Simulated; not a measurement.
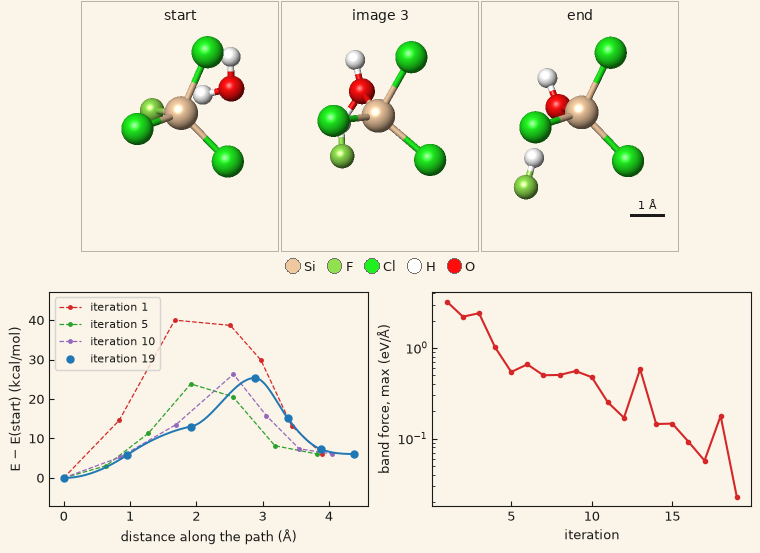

A nudged-elastic-band calculation for SiH2OCl3F, made up at the start of SiCl3F and H$_{2}$O. Images are numbered from 0 (start) to 6 (end). The plot follows the band through its iterations. The picture is a ball-and-stick view, seen from a free direction.

Method: RKS B3LYP-D4/def2-SVP. Settings: 5 movable images; climbing image; force threshold 0.05 eV/Å; iteration limit 60; spring constant 0.5 eV/Å²; starting path through a guess of the saddle point.

> How did the profile develop, and is the result final?

The run is converged, with reservations. The band converged in 19 iterations. The largest component of the band force went from 3.2 to 0.023 eV/Å. The climbing image converged on the top of the path. Its curvatures weren't checked. The first iteration put the highest image at 40.0 kcal/mol. The highest point, image 3, lies 25.3 kcal/mol above the start and 19.3 kcal/mol above the end; the end is at +6.1 kcal/mol relative to the start.

Limits of the set-up: the start holds two separate molecules, 2.3 Å apart at their closest, whose relative position is a soft coordinate.

The run took 4.7 min on 2 threads of Intel(R) Xeon(R) Platinum 8488C (Sapphire Rapids), with other jobs on the host, peak memory 0.29 GiB.
